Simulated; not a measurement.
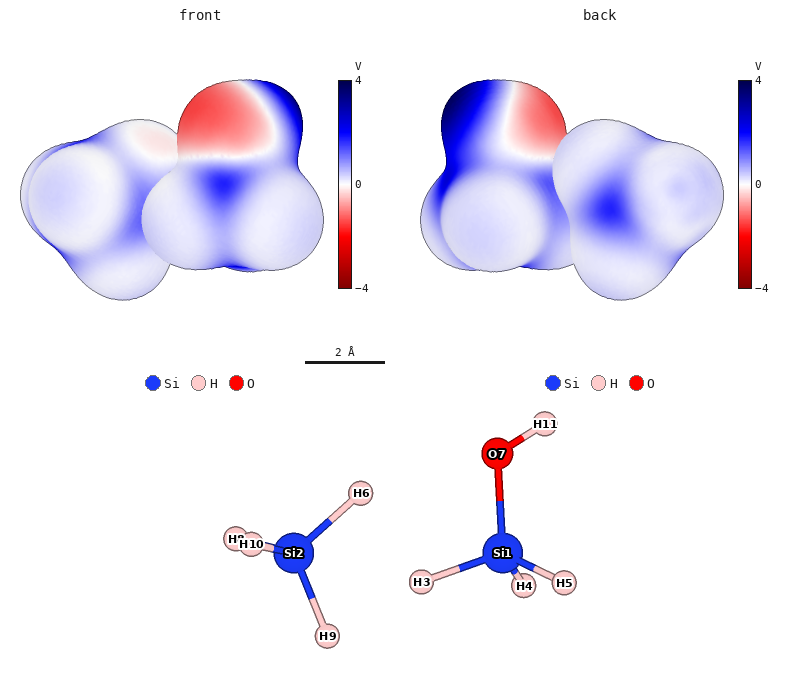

Figure. H4OSi···SiH4. The electrostatic potential painted on the density surface at 0.004 e/bohr³, seen from the front and from behind; red is negative and blue positive. The bare structure is drawn below in the same view.

The product side of a reaction path; geometry: PBE0-D4/def2-TZVP.

The calculation used RKS PBE0-D4/def2-TZVPP.

| atom | x (Å) | y (Å) | z (Å) |
| --- | --- | --- | --- |
| Si | -1.2773 | 0.7492 | -1.0242 |
| Si | 1.4020 | -1.3394 | 1.1185 |
| H | -0.3573 | -0.3330 | -1.4450 |
| H | -2.0009 | 0.3426 | 0.2115 |
| H | -2.2870 | 0.9921 | -2.0912 |
| H | 0.9886 | 0.0735 | 1.3109 |
| O | -0.3303 | 2.0733 | -0.7717 |
| H | 2.2122 | -1.7811 | 2.2828 |
| H | 0.1951 | -2.1978 | 1.0072 |
| H | 2.2108 | -1.4586 | -0.1204 |
| H | -0.7560 | 2.8792 | -0.4783 |

Q: Which sites attract a positive test charge, and which a negative one?

A: A positive charge is drawn to the negative regions and a negative charge to the positive ones. The most negative region (about −1.5 V) lies over O7, the most positive (about +3.5 V) over H11. O7 is a likely acceptor of a hydrogen bond.

A run of the PBE0-D4/def2-TZVPP calculation behind this (11 atoms in its input) took 2.1 s of wall time on 4 threads of Arm Neoverse V1. The command was `dft run in.yaml --threads 4 --pin off --events-out ev --progress --plain --max-ram 9574MiB`. The host was shared, and the program was a development build.
